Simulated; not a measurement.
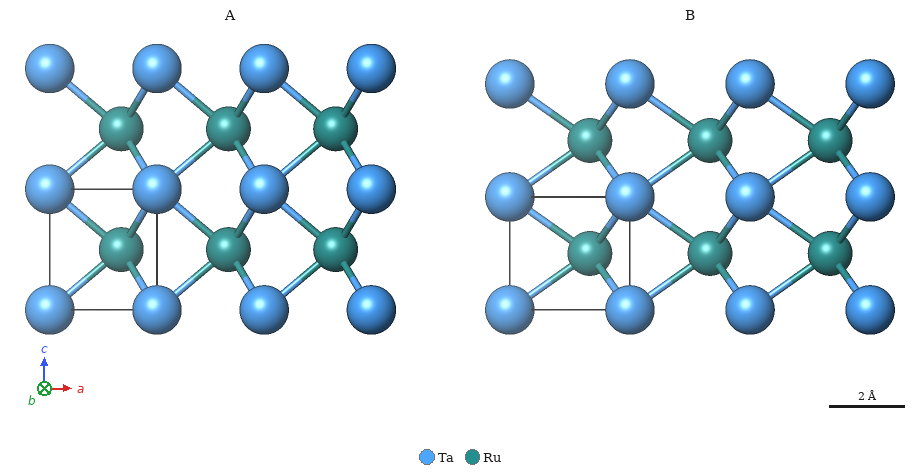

Two geometries of crystalline TaRu (built on the tungsten carbide type) (coarse preliminary run), drawn at one scale. One is the start of a relaxation, the other its converged end. The picture is a ball-and-stick view of the cell of the calculation, repeated 3 × 1 × 2 with one cell outlined, seen along the b axis.

Theory: DFT r2SCAN, scalar-relativistic, plane waves, PAW. Settings: plane-wave cutoff 500 eV; k-point mesh 6 × 6 × 6; occupations gaussian; smearing width 0.1 eV; no spin polarisation; cell and atoms relaxed; force threshold 0.04 eV/Å; at most 70 steps.

Which one is relaxed?

Structure B is the relaxed one. Case: tungsten carbide type (P-6m2, No. 187). After 5 accepted moves (6 points after the start) the energy has fallen by 0.737 eV per cell of the calculation. All forces vanish by symmetry, so only the cell relaxes. The pressure goes from 35.98 to 0.02 GPa. The SCF was repeated once at an unchanged geometry on a basis and grid sized afresh for the cell, which shifted the energy by 4.2 meV per cell of the calculation at most. The atoms keep their places relative to the cell (all moves are under 0.005 Å). Cell: a = b 3.312 → 3.711 Å (+12.1 %), c 3.230 → 3.023 Å (−6.4 %). Volume +17.6 %. Near-neighbour distances that change, for instance: Ta–Ta 3.312 → 3.711 Å, Ta–Ta 3.230 → 3.023 Å, Ru–Ta 2.503 → 2.622 Å. Bond angles that change, for instance: Ru–Ta–Ru 80.4° → 70.4°, Ta–Ru–Ta 80.4° → 70.4°, Ta–Ru–Ta 82.8° → 90.1°. The space group stays P-6m2 (No. 187).

Time and hardware: a run of the r2SCAN cell relaxation behind this (2 atoms in its input) took 39 s on one thread of Arm Neoverse V2, with a peak memory of 0.42 GiB. The command was `dft run input.yaml --threads 1 --pin off --max-ram 3072MiB --backend cpu --events-out ev --progress --plain --runs-dir out`. The host was shared, so the time is rough. The program was a development build.
